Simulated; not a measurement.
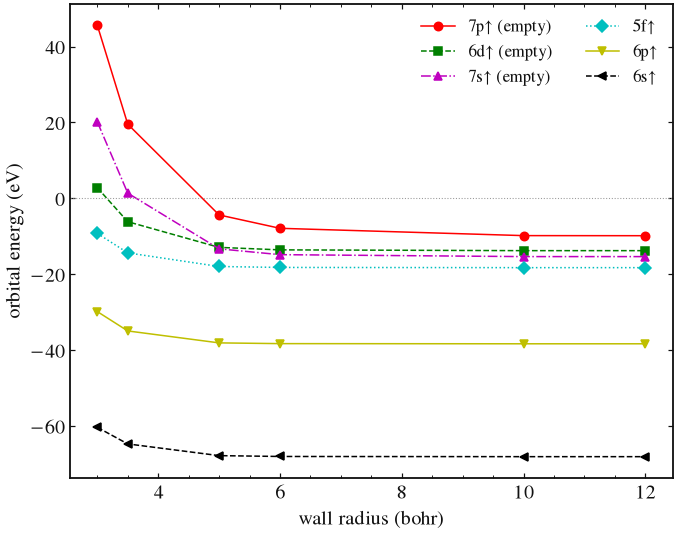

The Cm²⁺ ion in the configuration [Rn] 5f8 (high spin). It is put inside a hard spherical wall of varying radius. The calculation used the in-house radial solver at this level: scalar-relativistic Kohn-Sham, LDA (Slater exchange, VWN5 correlation), spin-polarised, spherical densities, point nucleus. The plot shows the outer orbital energies (spin up).

> Describe the level shifts under confinement.

The levels rise as the wall closes in: 7p↑ goes from −9.83 eV at 12 bohr to 45.6 eV at 3 bohr and passes zero between 5 and 3.5 bohr. On compression 6d↑ drops below 7s↑ between 5 and 3.5 bohr; the level of higher l rises less. The fastest to rise is 7p↑ (by 55.5 eV), the slowest 6s↑ (by 7.72 eV): the wall presses hardest on the most extended orbitals.

Time and hardware: 6 timed runs behind this took 0.45 to 0.51 s of wall time each (median 0.49 s), on one thread (processor not recorded).
